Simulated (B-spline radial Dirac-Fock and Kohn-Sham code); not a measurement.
Atomic Fr, M2 (3p1/2) edge at 4327.0 eV. Computed with a B-spline radial atomic code: first Born approximation, a Dirac–Hartree–Slater potential with a Latter tail, continuum alone (no white lines).

A figure with this caption is to be made: «The generalised oscillator strength of one subshell against momentum transfer and energy above the edge (a Bethe surface; one row an energy, not to scale).» What will it show?

At 300 eV above the edge the optical limit (small q) is 0.210 keV⁻¹; the strength rises to 0.277 keV⁻¹ at q ≈ 10 bohr⁻¹ and has dropped to half near q ≈ 19 bohr⁻¹. At 80 eV above the edge the optical limit is 0.220 keV⁻¹.

The computed plot:

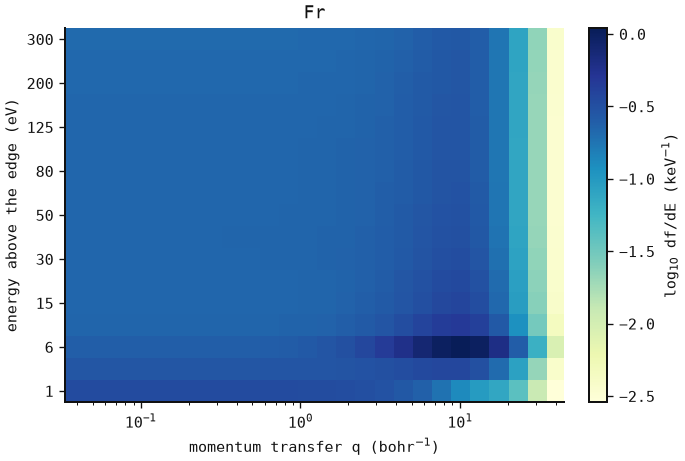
